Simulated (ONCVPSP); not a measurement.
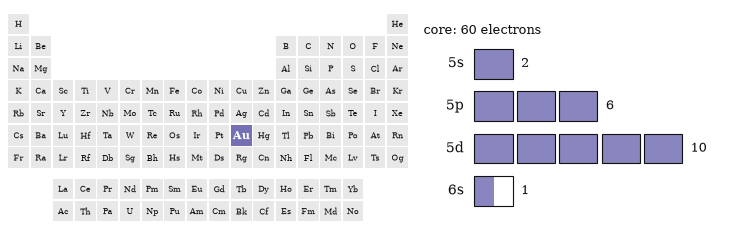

**Figure 1.** Left, the place of gold in the periodic table; right, the valence shells of the reference configuration: a box for each of the 2l + 1 orbitals, shaded by the share of the shell that is filled, with the electron count at the right.

## Pseudopotential generation, with input and output: Au

- system: gold (Au, Z = 79), core [Kr] 4d10 4f14, reference valence 5s2 5p6 5d10 6s1, valence charge 19.
- method: ONCV potential, PW91, scalar-relativistic, made with ONCVPSP 4.0.1

### The input
```
# ATOM AND REFERENCE CONFIGURATION
# atsym  z   nc   nv     iexc    psfile
  Au 79.00   10    4  -109134      upf
#
#   n    l    f
    1    0    2.00
    2    0    2.00
    2    1    6.00
    3    0    2.00
    3    1    6.00
    3    2   10.00
    4    0    2.00
    4    1    6.00
    4    2   10.00
    4    3   14.00
    5    0    2.00
    5    1    6.00
    5    2   10.00
    6    0    1.00
#
# PSEUDOPOTENTIAL AND OPTIMIZATION
# lmax
    2
#
#   l,   rc,      ep,       ncon, nbas, qcut
    0    1.50    0.00    3    8    9.40
    1    1.65    0.00    3    6    9.00
    2    2.30    0.00    4    8    8.30
#
# LOCAL POTENTIAL
# lloc, lpopt,  rc(5),   dvloc0
    4    3    1.10    3.00
#
# VANDERBILT-KLEINMAN-BYLANDER PROJECTORs
# l, nproj, debl
    0    3    1.00
    1    2    4.45
    2    2    2.20
#
# MODEL CORE CHARGE
# icmod, fcfact, rcfact
    1    0.15    0.00
#
# LOG DERIVATIVE ANALYSIS
# epsh1, epsh2, depsh
   -5.00    5.00    0.04
#
# OUTPUT GRID
# rlmax, drl
    6.00    0.01
#
# TEST CONFIGURATIONS
# ncnf
    4
# nvcnf
#   n    l    f
    4
    5    0    2.00
    5    1    6.00
    5    2   10.00
    6    0    0.00
#
    4
    5    0    2.00
    5    1    6.00
    5    2    9.00
    6    0    0.00
#
    4
    5    0    2.00
    5    1    6.00
    5    2    8.00
    6    0    0.00
#
    4
    5    0    2.00
    5    1    6.00
    5    2    7.00
    6    0    0.00
#
```

Launched with:
```bash
oncvpsp.x < Au.dat > Au.out
```

### Output (extracts)
```
ONCVPSP  (Optimized Norm-Conservinng Vanderbilt PSeudopotential)
scalar-relativistic version 4.0.1

#   n    l    f        energy (Ha)
    1    0    2.00    -2.9691656E+03
    2    0    2.00    -5.2387138E+02
    2    1    6.00    -4.5283115E+02
    3    0    2.00    -1.2364648E+02
    3    1    6.00    -1.0304604E+02
    3    2   10.00    -8.1057777E+01
    4    0    2.00    -2.6836366E+01
    4    1    6.00    -2.0082718E+01
    4    2   10.00    -1.1980000E+01
    4    3   14.00    -2.9853603E+00
    5    0    2.00    -3.9867115E+00
    5    1    6.00    -2.1998641E+00
    5    2   10.00    -2.5498302E-01
    6    0    1.00    -2.1443074E-01

Reference configufation results
  iterations    28
  all-electron total energy (Ha)   -1.90136683D+04

Begin loop to  construct optimized pseudo wave functions
and semi-local pseudopoentials for all angular momenta

   Wellstate for l =  0  n =  7
     eigenvalue =   0.7856
     asymptotic potential =   1.2856
     half-point radius =  4.2685

Calculating optimized projector #   1

 for l=   0

    Fraction of norm inside rc  0.956114
    Optimizing pswf for qcut=   9.40 a_B^-1,  ecut=  44.19 Ha
    Residual kinetic energy error=  2.37D-07 Ha

    Energy error per electron        Cutoff
         Ha          eV             Ha
         0.01000     0.27211       23.35
         0.00100     0.02721       29.52
         0.00010     0.00272       34.39
         0.00001     0.00027       38.24

Calculating optimized projector #   2

 for l=   0

    Fraction of norm inside rc  0.059780
    Optimizing pswf for qcut=   9.40 a_B^-1,  ecut=  44.19 Ha
    Residual kinetic energy error=  1.28D-07 Ha

    Energy error per electron        Cutoff
         Ha          eV             Ha
         0.01000     0.27211       18.87
         0.00100     0.02721       26.74
         0.00010     0.00272       32.73
         0.00001     0.00027       37.32

Calculating optimized projector #   3

 for l=   0

    Fraction of norm inside rc  0.058125
    Optimizing pswf for qcut=   9.40 a_B^-1,  ecut=  44.19 Ha
    Residual kinetic energy error=  1.87D-07 Ha

    Energy error per electron        Cutoff
         Ha          eV             Ha
         0.01000     0.27211       19.51
         0.00100     0.02721       27.42
         0.00010     0.00272       33.35
         0.00001     0.00027       37.93

   Wellstate for l =  1  n =  7
     eigenvalue =   2.2501
     asymptotic potential =   2.7501
     half-point radius =  3.1054

Calculating optimized projector #   1

 for l=   1

    Fraction of norm inside rc  0.928378
    Optimizing pswf for qcut=   9.00 a_B^-1,  ecut=  40.49 Ha
    Residual kinetic energy error=  6.33D-07 Ha

    Energy error per electron        Cutoff
         Ha          eV             Ha
         0.01000     0.27211       11.64
         0.00100     0.02721       23.79
         0.00010     0.00272       30.49
         0.00001     0.00027       35.16

Calculating optimized projector #   2

 for l=   1

    Fraction of norm inside rc  0.116187
    Optimizing pswf for qcut=   9.00 a_B^-1,  ecut=  40.49 Ha
    Residual kinetic energy error=  7.28D-07 Ha

    Energy error per electron        Cutoff
         Ha          eV             Ha
         0.01000     0.27211       11.25
         0.00100     0.02721       24.40
         0.00010     0.00272       31.34
         0.00001     0.00027       35.98

   Wellstate for l =  2  n =  7
     eigenvalue =   1.9450
     asymptotic potential =   2.4450
     half-point radius =  4.0549

Calculating optimized projector #   1

 for l=   2

    Fraction of norm inside rc  0.850544
    Optimizing pswf for qcut=   8.30 a_B^-1,  ecut=  34.49 Ha
    Residual kinetic energy error=  2.06D-09 Ha

    Energy error per electron        Cutoff
         Ha          eV             Ha
         0.01000     0.27211       15.19
         0.00100     0.02721       19.29
         0.00010     0.00272       22.94
         0.00001     0.00027       25.97

Calculating optimized projector #   2

 for l=   2

    Fraction of norm inside rc  0.211418
    Optimizing pswf for qcut=   8.30 a_B^-1,  ecut=  34.49 Ha
    Residual kinetic energy error=  3.98D-09 Ha

    Energy error per electron        Cutoff
         Ha          eV             Ha
         0.01000     0.27211       15.21
         0.00100     0.02721       19.76
         0.00010     0.00272       23.85
         0.00001     0.00027       27.12

Construct Vanderbilt / Kleinmman-Bylander projectors

B matrix Hermiticity error, ll=   0
   1   2    6.5341E-04
   1   3   -7.7625E-04
   2   3    5.2675E-05

  Orthonormal projector coefficients  1.7971E+01  3.0204E+00  4.8238E-01

B matrix Hermiticity error, ll=   1
   1   2   -8.0002E-04

  Orthonormal projector coefficients  6.6746E+00  1.3596E+00

B matrix Hermiticity error, ll=   2
   1   2   -2.4560E-04

  Orthonormal projector coefficients  1.6320E+01  1.7033E+00

Model core correction analysis
  based on d2Exc/dn_idn_j

d2excae - all-electron derivatives

   -2.926844D-02   -2.513320D-02   -1.235559D-02   -1.496158D-03
   -2.513372D-02   -2.450670D-02   -1.514849D-02   -2.010132D-03
   -1.236795D-02   -1.519694D-02   -1.535806D-02   -5.038969D-03
   -1.529306D-03   -2.161778D-03   -5.606206D-03   -5.151686D-03

d2excps - pseudofunction derivatives with no core correction

   -4.579382D-02   -3.540535D-02   -1.504235D-02   -2.811026D-03
   -3.540699D-02   -3.079529D-02   -1.693049D-02   -2.833699D-03
   -1.505507D-02   -1.697916D-02   -1.627869D-02   -5.240062D-03
   -2.844432D-03   -2.985773D-03   -5.808940D-03   -5.267808D-03

rms 2nd derivative error    5.864304E-03

Polynomial model core charge

d2excps - pseudofunction derivatives with core correction

   -2.855413D-02   -2.470752D-02   -1.247310D-02   -1.539490D-03
   -2.470804D-02   -2.376763D-02   -1.507094D-02   -2.084791D-03
   -1.248545D-02   -1.511937D-02   -1.565899D-02   -5.073317D-03
   -1.572616D-03   -2.236387D-03   -5.640562D-03   -5.151593D-03

rms 2nd derivative error    3.128832E-04

Pseudoatom total energy -137.530692

Diagnostic tests using Vanderbilt-Kleinman-Bylander pseudopotentials
  1 or more projectors used as specified by nproj input data

   l    rcore       rmatch      e in        delta e   norm test  slope test

   0   1.5016372   1.5472302  -3.9867115   0.0000121   1.0003024   1.0002869
   0   1.5016372   1.5472302  -0.2144307   0.0000085   1.0000655   1.0000438
   0   1.5016372   1.5472302   0.7855693   0.0000803   1.0003842   1.0003842

   1   1.6524667   1.7026392  -2.1998641  -0.0000017   1.0002017   1.0002025
   1   1.6524667   1.7026392   2.2501359   0.0001152   1.0003115   1.0003115

   2   2.3100407   2.3801786  -0.2549830   0.0000147   1.0000263   1.0000598
   2   2.3100407   2.3801786   1.9450170   0.0000512   1.0002397   1.0002397

 Testing for bound ghosts
   n   l    E NL Schr. Eq   E Basis Diag.   E Cutoff

   1   0       -3.986699       -3.986701    155.74
   2   0       -0.214422       -0.147443    155.74

   2   1       -2.199866       -2.199849     57.29

   3   2       -0.254968       -0.254785     64.72

 Testing for highly-localized positive-energy ghosts
       l    <radius>/rc     E Basis Diag.   E Cutoff

       0        0.598489       19.864647    155.74  WARNING - GHOST(+)

       2        0.581963       31.329760     64.72  WARNING - GHOST(+)

Test configuration 0

   n   l     f        eae           eps        diff
   1   0  2.0000-2969.16555542
   2   0  2.0000 -523.87138271
   2   1  6.0000 -452.83115085
   3   0  2.0000 -123.64647960
   3   1  6.0000 -103.04603828
   3   2 10.0000  -81.05777709
   4   0  2.0000  -26.83636573
   4   1  6.0000  -20.08271755
   4   2 10.0000  -11.98000013
   4   3 14.0000   -2.98536026
   5   0  2.0000   -3.98671152   -3.98669939    1.21D-05
   5   1  6.0000   -2.19986406   -2.19986578   -1.72D-06
   5   2 10.0000   -0.25498302   -0.25496832    1.47D-05
   6   0  1.0000   -0.21443074   -0.21442224    8.50D-06

    Total energies and differences
      AE_ref= -1.90136683D+04  AE_tst= -1.90136683D+04  dif=  0.00D+00
      PS_ref= -1.37530692D+02  PS_tst= -1.37530692D+02  dif=  0.00D+00
      PSP excitation error=  0.00D+00

Test configuration 1

   n   l     f        eae           eps        diff
   1   0  2.0000-2969.47875485
   2   0  2.0000 -524.18167399
   2   1  6.0000 -453.14149931
   3   0  2.0000 -123.95750803
   3   1  6.0000 -103.35707346
   3   2 10.0000  -81.36854457
   4   0  2.0000  -27.14791635
   4   1  6.0000  -20.39425818
   4   2 10.0000  -12.29144644
   4   3 14.0000   -3.29690003
   5   0  2.0000   -4.30002148   -4.30103147   -1.01D-03
   5   1  6.0000   -2.51506527   -2.51546741   -4.02D-04
   5   2 10.0000   -0.56608797   -0.56609293   -4.96D-06

    Total energies and differences
      AE_ref= -1.90136683D+04  AE_tst= -1.90133195D+04  dif=  3.49D-01
      PS_ref= -1.37530692D+02  PS_tst= -1.37181768D+02  dif=  3.49D-01
      PSP excitation error= -1.56D-04

Test configuration 2

   n   l     f        eae           eps        diff
   1   0  2.0000-2969.96665818
   2   0  2.0000 -524.67094231
   2   1  6.0000 -453.63073509
   3   0  2.0000 -124.44575773
   3   1  6.0000 -103.84531524
   3   2 10.0000  -81.85702159
   4   0  2.0000  -27.63554550
   4   1  6.0000  -20.88185183
   4   2 10.0000  -12.77903938
   4   3 14.0000   -3.78414337
   5   0  2.0000   -4.78254550   -4.78316524   -6.20D-04
   5   1  6.0000   -2.99114986   -2.99148675   -3.37D-04
   5   2  9.0000   -1.00744651   -1.00738227    6.42D-05

    Total energies and differences
      AE_ref= -1.90136683D+04  AE_tst= -1.90125373D+04  dif=  1.13D+00
      PS_ref= -1.37530692D+02  PS_tst= -1.36399418D+02  dif=  1.13D+00
      PSP excitation error= -2.49D-04

Test configuration 3

   n   l     f        eae           eps        diff
   1   0  2.0000-2970.51758663
   2   0  2.0000 -525.22367690
   2   1  6.0000 -454.18347470
   3   0  2.0000 -124.99603897
   3   1  6.0000 -104.39558402
   3   2 10.0000  -82.40776320
   4   0  2.0000  -28.18415878
   4   1  6.0000  -21.43033439
   4   2 10.0000  -13.32742783
   4   3 14.0000   -4.33174540
   5   0  2.0000   -5.32083556   -5.32108862   -2.53D-04
   5   1  6.0000   -3.51977901   -3.52014539   -3.66D-04
   5   2  8.0000   -1.49608105   -1.49577422    3.07D-04

    Total energies and differences
      AE_ref= -1.90136683D+04  AE_tst= -1.90112893D+04  dif=  2.38D+00
      PS_ref= -1.37530692D+02  PS_tst= -1.35151362D+02  dif=  2.38D+00
      PSP excitation error= -3.63D-04

Test configuration 4

   n   l     f        eae           eps        diff
   1   0  2.0000-2971.12263706
   2   0  2.0000 -525.83086146
   2   1  6.0000 -454.79071944
   3   0  2.0000 -125.59907626
   3   1  6.0000 -104.99860425
   3   2 10.0000  -83.01152481
   4   0  2.0000  -28.78425927
   4   1  6.0000  -22.03018402
   4   2 10.0000  -13.92705897
   4   3 14.0000   -4.93008300
   5   0  2.0000   -5.90468128   -5.90464563    3.56D-05
   5   1  6.0000   -4.09096212   -4.09148102   -5.19D-04
   5   2  7.0000   -2.02375764   -2.02296833    7.89D-04

    Total energies and differences
      AE_ref= -1.90136683D+04  AE_tst= -1.90095329D+04  dif=  4.14D+00
      PS_ref= -1.37530692D+02  PS_tst= -1.33394965D+02  dif=  4.14D+00
      PSP excitation error= -3.21D-04
```

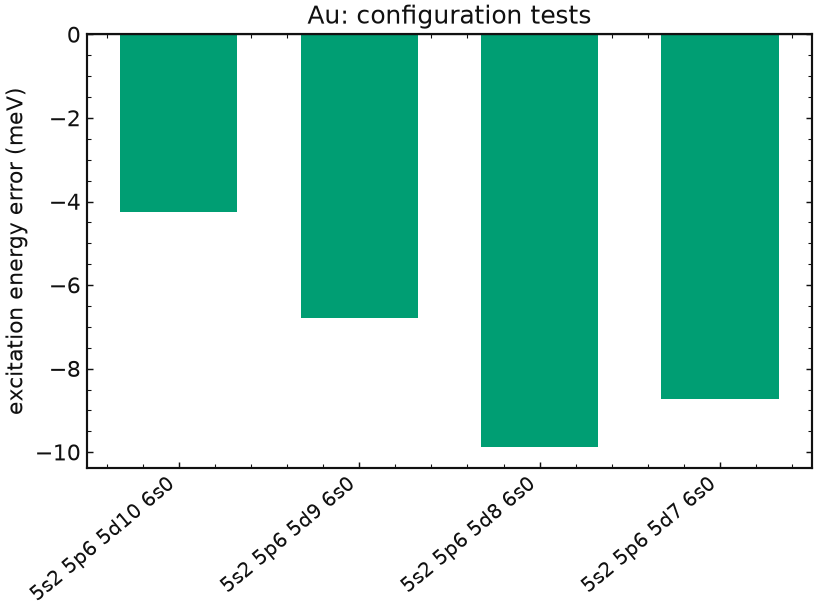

**Figure 2.** Errors, all-electron minus pseudo, of the energies of valence configurations relative to the unpolarised reference 5s2 5p6 5d10 6s1.

- Worst configuration: 5s2 5p6 5d8 6s0 (charge +3): the error is -9.9 meV on an all-electron energy of +64.73 eV relative to the reference, or 0.015 %.
- Errors in meV: 5s2 5p6 5d10 6s0: -4.2; 5s2 5p6 5d9 6s0: -6.8; 5s2 5p6 5d8 6s0: -9.9; 5s2 5p6 5d7 6s0: -8.7.

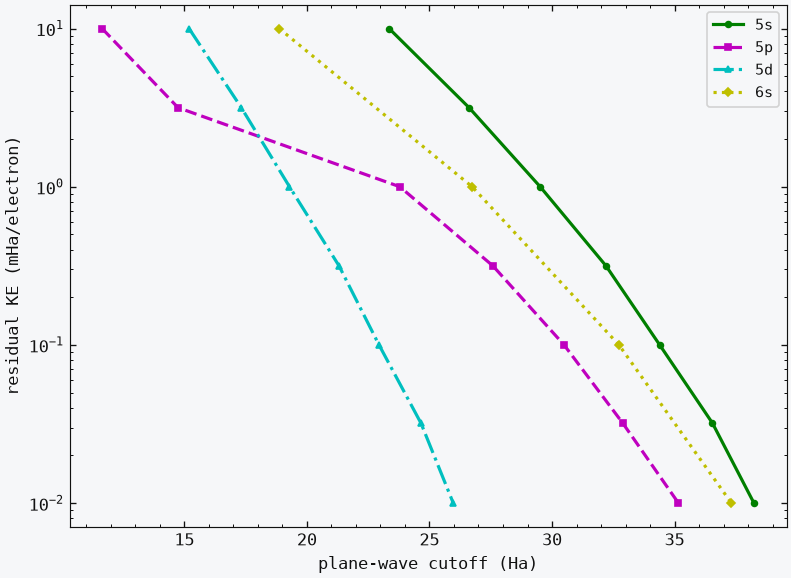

**Figure 3.** Residual kinetic energy of the pseudo-waves (the first of each channel, and further valence shells) beyond the plane-wave cutoff, as the generator prints it.

- Cutoffs for 1 mHa per electron: 5s: 30 Ha; 6s: 27 Ha; 5p: 24 Ha; 5d: 19 Ha.
- Cutoffs for the occupied states: 30 Ha for 1 mHa and 34 Ha for 0.1 mHa per electron. The first is set by 5s.

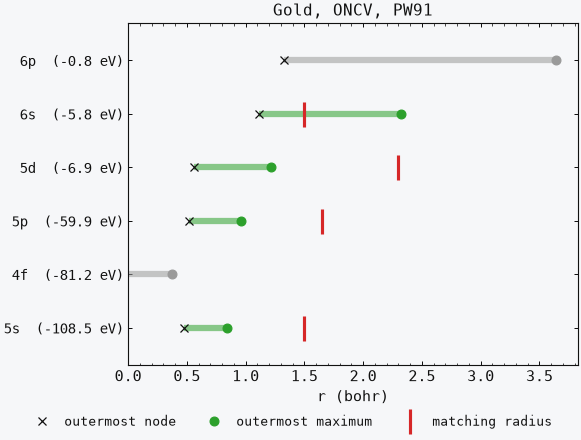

**Figure 4.** Outer shells of the all-electron reference atom: each bar runs from the outermost node (or the nucleus) to the outermost maximum of u(r); the tick is the radius chosen for the pseudo-wave. Shells without a tick have no pseudo-wave of their own. Levels, nodes and maxima are from ld1.x, scalar-relativistic.

- Radii against the shells: 5s: 1.50 bohr, outside the maximum; 5p: 1.65 bohr, outside the maximum; 5d: 2.30 bohr, outside the maximum; 6s: 1.50 bohr, between node and maximum.

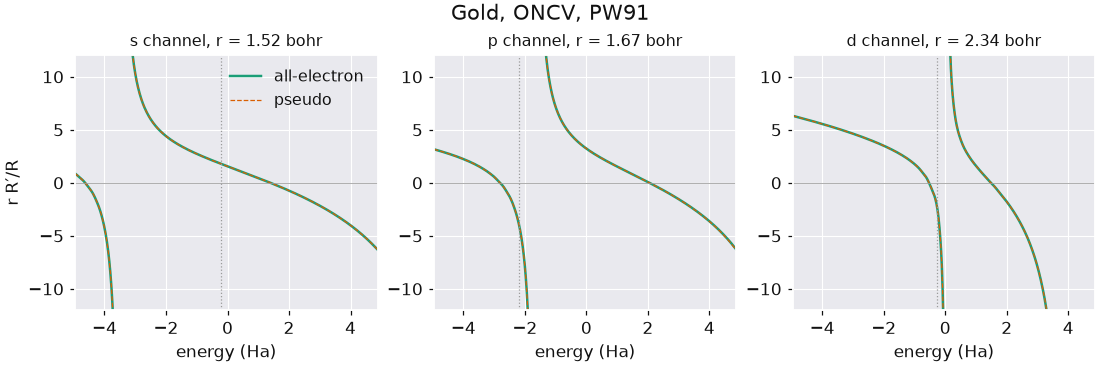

**Figure 5.** Logarithmic derivatives r R′/R at the test radius against energy, all-electron atom (solid) and pseudo-atom (dashed). Here R(r) is the radial function. The dotted line marks the reference energy of the channel. Not drawn: f: not judged.

- Zeros of the logarithmic derivative: s: all-electron -4.6 and 1.4 Ha, pseudo -4.6 and 1.4 Ha; p: all-electron -2.8 and 2.0 Ha, pseudo -2.8 and 2.0 Ha; d: all-electron -0.5 and 1.5 Ha, pseudo -0.5 and 1.5 Ha.
- Ghost states: the plot shows none: pseudo and all-electron curves have the same branches in all channels drawn. The separate test gives: no bound ghost flagged; no localised positive-energy state flagged (flags above 300 eV left out).

### Results in brief

- outcome: generated
- cutoffs needed: 30 Ha and 34 Ha (the cutoffs at which the residual kinetic energy of the hardest occupied pseudo-wave falls to 1 and 0.1 mHa per electron)
- ghost test: no bound ghost flagged; no localised positive-energy state flagged (flags above 300 eV left out)
- largest excitation error: -9.9 meV (all-electron minus pseudo) for 5s2 5p6 5d8 6s0, out of 4 test configurations
- rms error of d²Exc/dni dnj: 5.86 mHa without and 0.31 mHa with the model core
- range over which the phases arctan(r R′/R) at the test radius agree within 0.05 rad (a looser test near the poles than one of phase shifts): s: over the whole range computed; p: over the whole range computed; d: over the whole range computed; f: not judged, local potential alone
- hardware: 1 CPU thread, shared host
- wall time: 7.6 s
